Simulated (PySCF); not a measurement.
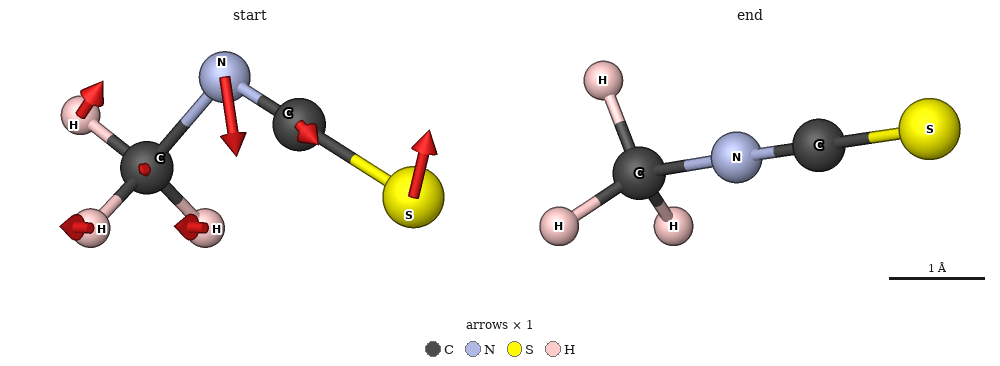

The structure of C2H3NS before (left) and after (right) a relaxation, at one scale. The red arrows give the displacements, at their true length.

Style: ball-and-stick. Shown from a free direction.

The start comes from MMFF94s.

All numbers below come from PySCF 2.14.0, density-fitted response routines, PBE0-D3(BJ)/def2-SVP geometry optimisation, gas phase. 

Q: Summarise the run.

A: The N atom moves most after the best rigid fit: 0.86 Å. Largest moves by element: N 0.86 Å, S 0.75 Å, H 0.49 Å, C 0.36 Å. Near-neighbour distances that change, for instance: C–S 1.798 → 1.587 Å, C–N 1.464 → 1.398 Å, C–H 1.095 → 1.102 Å, C–N 1.174 → 1.181 Å. Bond angles that change, for instance: C–N–C 114.2° → 179.3°. Over 11 geometry steps the energy falls by 126.2 kJ/mol. The largest force component goes from 8.7 to 0.021 eV/Å. The run took of the order of 17 core-seconds on a shared host.
